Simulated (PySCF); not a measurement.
# Geometry relaxation of C4H5F3

- system: C4H5F3
- method: PBE0-D3(BJ)/def2-SVP geometry optimisation, gas phase (PySCF 2.14.0)

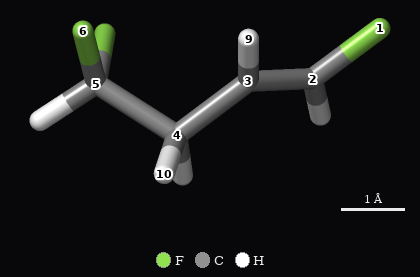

The input geometry (stick view, seen at a tilt; atoms are numbered from 1 in the order of the input).

Input file
```
{"job": {"xc": "PBE0", "basis": "def2-SVP", "d3": "d3bj", "grid": 1, "shake": 0.01, "kind": "geom"}, "charge": 0, "multiplicity": 1}
F      3.070680     0.093420     0.545010
C      1.911600     0.154180    -0.173960
C      0.796030    -0.438390     0.234720
C     -0.435840    -0.401140    -0.525640
C     -1.549890     0.339260     0.247920
F     -1.752920    -0.213150     1.469900
F     -1.162690     1.623990     0.489440
H      2.053400     0.713250    -1.100060
H      0.803150    -0.944260     1.212830
H     -0.835440    -1.421540    -0.680410
H     -0.346310     0.093860    -1.473140
H     -2.512080     0.372240    -0.255640
```

The first line tells a small driver script what to run in PySCF; the rest is the geometry in Å.

Run on 1 CPU thread, shared host.

Launch command:
```bash
OMP_NUM_THREADS=1 python <driver script> task.json out
```

What the program printed
```
step   0  E = -454.12503483  max force = 0.044793
step   1  E = -454.12692884  max force = 0.011793
step   2  E = -454.12900855  max force = 0.008363
step   3  E = -454.12836623  max force = 0.012520
step   4  E = -454.12965555  max force = 0.001655
step   5  E = -454.12966239  max force = 0.001415
step   6  E = -454.12970657  max force = 0.000222
step   7  E = -454.12970942  max force = 0.000100
optimisation converged
```

Trajectory as extended XYZ (Å, eV, eV/Å), 8 frames, from step=0 to step=7
```
12
Properties=species:S:1:pos:R:3:forces:R:3 step=0 energy=-12357.37162
F     3.0707    0.0934    0.5450   -1.2097   0.0900  -0.6326
C     1.9116    0.1542   -0.1740    1.3248  -0.2333   0.8034
C     0.7960   -0.4384    0.2347    1.3728  -0.0027   0.8240
C    -0.4358   -0.4011   -0.5256   -2.3034  -0.1720   0.9133
C    -1.5499    0.3393    0.2479    1.0198   0.4530   0.6306
F    -1.7529   -0.2132    1.4699    0.0792  -0.2919  -0.2367
F    -1.1627    1.6240    0.4894   -0.0780  -0.2873  -0.3240
H     2.0534    0.7133   -1.1001   -0.0866   0.0371  -0.1201
H     0.8032   -0.9443    1.2128    0.0212   0.0721  -0.2590
H    -0.8354   -1.4215   -0.6804    0.1157   0.0681  -0.1973
H    -0.3463    0.0939   -1.4731    0.1874   0.3419  -0.9340
H    -2.5121    0.3722   -0.2556   -0.4432  -0.0749  -0.4675
12
Properties=species:S:1:pos:R:3:forces:R:3 step=1 energy=-12357.42316
F     2.8302    0.8095    0.8347    0.6064  -0.2649   0.1657
C     1.9071    0.4228   -0.0231   -0.5226   0.5590  -0.0573
C     0.8640   -0.3136    0.3354   -0.2968  -0.0801  -0.1665
C    -0.3392   -0.4779   -0.5436    0.1622   0.0419   0.0459
C    -1.5791    0.0848    0.1254   -0.2806  -0.1795  -0.2051
F    -1.8239   -0.5893    1.2754    0.0617   0.0830   0.0369
F    -1.4225    1.3873    0.4270    0.0945   0.0638   0.0742
H     2.0257    0.8898   -1.0074    0.0210  -0.0516  -0.0249
H     0.8202   -0.7290    1.3457   -0.0056   0.0870   0.0533
H    -0.5502   -1.5336   -0.7585   -0.0373  -0.1780  -0.0392
H    -0.2113    0.0355   -1.5129    0.0367  -0.0462   0.1084
H    -2.4867   -0.0049   -0.5064    0.1604  -0.0344   0.0085
12
Properties=species:S:1:pos:R:3:forces:R:3 step=2 energy=-12357.47976
F     2.9348    0.7117    0.8047   -0.0932  -0.2334   0.1133
C     1.9086    0.4570    0.0035   -0.1410   0.1518  -0.4300
C     0.8500   -0.2749    0.3366    0.0961  -0.0014   0.3263
C    -0.3483   -0.4704   -0.5363    0.1294   0.1100  -0.0191
C    -1.6019    0.0745    0.1149   -0.0644  -0.0844  -0.0444
F    -1.8362   -0.5802    1.2777   -0.0090   0.0326  -0.0071
F    -1.4607    1.3840    0.4012   -0.0012   0.0413   0.0019
H     2.0310    0.9304   -0.9775   -0.0175   0.0322  -0.0013
H     0.8129   -0.7021    1.3427    0.0079  -0.0273   0.0365
H    -0.5378   -1.5376   -0.7416    0.0646  -0.0110   0.0119
H    -0.2229    0.0334   -1.5077    0.0114  -0.0129  -0.0039
H    -2.4951   -0.0445   -0.5262    0.0169   0.0025   0.0159
12
Properties=species:S:1:pos:R:3:forces:R:3 step=3 energy=-12357.46228
F     2.9301    0.5842    0.7883    0.3127   0.4462  -0.2235
C     1.8831    0.4807   -0.0246    0.1361  -0.6438   0.6096
C     0.8508   -0.2581    0.3677   -0.3388   0.2159  -0.4486
C    -0.3349   -0.4558   -0.5146   -0.2010  -0.0839   0.1303
C    -1.6103    0.0742    0.1049    0.0468  -0.0505  -0.0075
F    -1.8624   -0.5710    1.2689   -0.0097  -0.0089  -0.0166
F    -1.4883    1.3880    0.3869   -0.0212   0.0310  -0.0327
H     1.9999    0.9751   -0.9964    0.0404   0.0326   0.1290
H     0.8460   -0.6918    1.3732    0.0790  -0.0156  -0.1038
H    -0.5021   -1.5288   -0.7216    0.0223   0.0596  -0.0026
H    -0.1946    0.0457   -1.4836    0.0041  -0.0001  -0.0370
H    -2.4828   -0.0611   -0.5572   -0.0707   0.0175   0.0034
12
Properties=species:S:1:pos:R:3:forces:R:3 step=4 energy=-12357.49736
F     2.9664    0.6360    0.7684   -0.0592  -0.0362  -0.0088
C     1.9015    0.4516   -0.0043    0.0655   0.0305   0.0113
C     0.8503   -0.2696    0.3689    0.0032   0.0851   0.0184
C    -0.3384   -0.4544   -0.5154   -0.0696  -0.0171   0.0549
C    -1.6154    0.0784    0.1015    0.0143  -0.0389  -0.0089
F    -1.8731   -0.5671    1.2640    0.0131   0.0062  -0.0047
F    -1.4957    1.3929    0.3811    0.0123   0.0212  -0.0066
H     1.9926    0.9598   -0.9707    0.0051  -0.0172  -0.0063
H     0.8379   -0.7152    1.3681    0.0148  -0.0297  -0.0289
H    -0.5070   -1.5247   -0.7249   -0.0026   0.0028  -0.0110
H    -0.1941    0.0471   -1.4849    0.0060   0.0010  -0.0015
H    -2.4905   -0.0537   -0.5599   -0.0028  -0.0077  -0.0081
12
Properties=species:S:1:pos:R:3:forces:R:3 step=5 energy=-12357.49755
F     2.9642    0.6133    0.7922    0.0216   0.0024  -0.0122
C     1.9149    0.4534   -0.0052   -0.0679  -0.0117  -0.0306
C     0.8497   -0.2547    0.3529   -0.0450  -0.0273   0.0728
C    -0.3476   -0.4512   -0.5184    0.0572   0.0375  -0.0435
C    -1.6213    0.0770    0.1048    0.0176  -0.0063   0.0080
F    -1.8614   -0.5591    1.2760   -0.0068   0.0107  -0.0017
F    -1.5075    1.3955    0.3694   -0.0048   0.0085  -0.0027
H     2.0319    0.9630   -0.9679    0.0101   0.0003  -0.0011
H     0.8389   -0.7077    1.3483    0.0107  -0.0124   0.0199
H    -0.5113   -1.5237   -0.7201    0.0100  -0.0012  -0.0049
H    -0.2146    0.0442   -1.4928   -0.0040   0.0040  -0.0074
H    -2.5015   -0.0685   -0.5474    0.0013  -0.0047   0.0033
12
Properties=species:S:1:pos:R:3:forces:R:3 step=6 energy=-12357.49875
F     2.9701    0.6117    0.7771    0.0025   0.0003   0.0031
C     1.9088    0.4496   -0.0039    0.0063  -0.0114  -0.0067
C     0.8476   -0.2585    0.3657   -0.0070   0.0034   0.0091
C    -0.3438   -0.4480   -0.5144    0.0080  -0.0069  -0.0052
C    -1.6205    0.0796    0.1020    0.0017  -0.0027   0.0006
F    -1.8689   -0.5580    1.2705   -0.0024   0.0087   0.0002
F    -1.5073    1.3978    0.3696   -0.0041   0.0039  -0.0024
H     2.0154    0.9551   -0.9699   -0.0033   0.0031  -0.0009
H     0.8400   -0.7156    1.3595   -0.0002  -0.0009   0.0008
H    -0.5069   -1.5195   -0.7220   -0.0008   0.0000  -0.0063
H    -0.2035    0.0512   -1.4860    0.0026   0.0039   0.0025
H    -2.4965   -0.0641   -0.5563   -0.0031  -0.0014   0.0051
12
Properties=species:S:1:pos:R:3:forces:R:3 step=7 energy=-12357.49883
F     2.9723    0.6058    0.7763   -0.0010   0.0002   0.0002
C     1.9097    0.4461   -0.0034    0.0048  -0.0039   0.0013
C     0.8471   -0.2595    0.3673    0.0000   0.0001   0.0000
C    -0.3437   -0.4471   -0.5140   -0.0035  -0.0048   0.0033
C    -1.6209    0.0818    0.1012   -0.0029   0.0015   0.0001
F    -1.8701   -0.5528    1.2711    0.0028   0.0020   0.0015
F    -1.5083    1.4006    0.3660    0.0025   0.0028  -0.0051
H     2.0151    0.9531   -0.9688   -0.0002  -0.0013   0.0001
H     0.8395   -0.7179    1.3605   -0.0013   0.0006  -0.0002
H    -0.5074   -1.5183   -0.7228   -0.0022   0.0019  -0.0042
H    -0.2018    0.0527   -1.4851    0.0013   0.0042   0.0026
H    -2.4970   -0.0632   -0.5565   -0.0004  -0.0032   0.0003
```

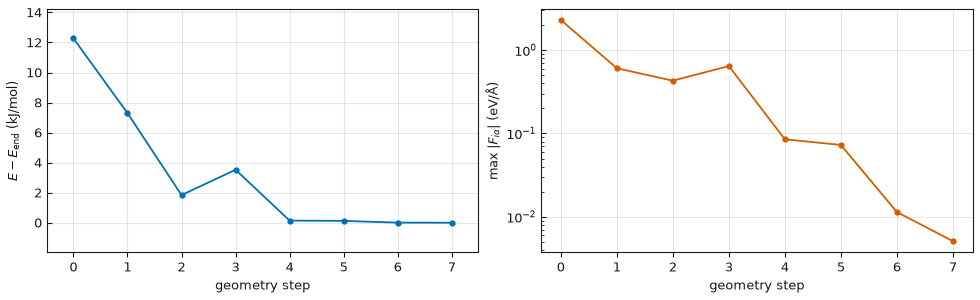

Progress of the relaxation, step by step (steps are counted from 0).

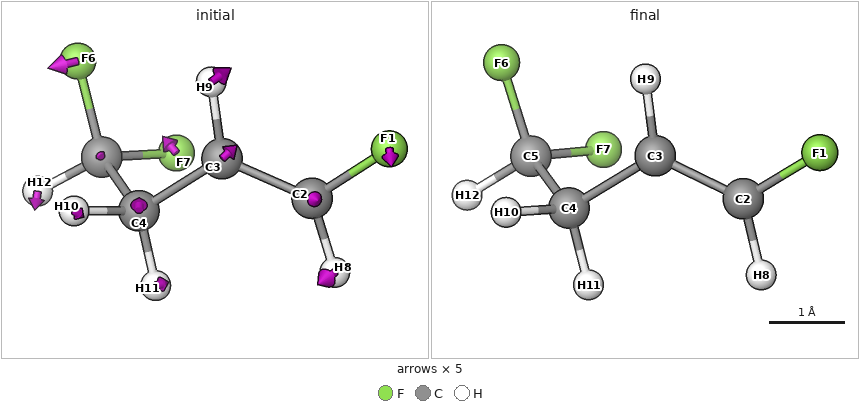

Before (left) and after (right) the relaxation, at one scale (ball-and-stick view, seen at a tilt). The pink arrows give the displacements, magnified 5 times. After 7 geometry steps the energy has fallen by 12.3 kJ/mol. The largest force component goes from 2.3 to 0.0051 eV/Å. F6 moves most after the best rigid fit: 0.090 Å. Largest moves by element: F 0.090 Å, H 0.089 Å, C 0.060 Å. Among the contacts that change: C3–C4 1.448 → 1.493 Å, F1–C2 1.365 → 1.328 Å, C4–C5 1.545 → 1.513 Å, C4–H11 1.073 → 1.101 Å. Among the angles that change: C3–C4–H11 113.9° → 111.1°, C4–C5–H12 114.9° → 112.4°, H10–C4–H11 109.4° → 107.0°. (Atoms are counted from 1 in the order of the input.)

Key numbers

```csv
quantity,value
outcome,converged
total energy,−454.129709 hartree
dipole moment,2.75 D
point group,C1
wall time,42 s
peak memory,0.51 GiB
```

Hardware used: one thread of Arm Neoverse V1. The machine was shared with other jobs.
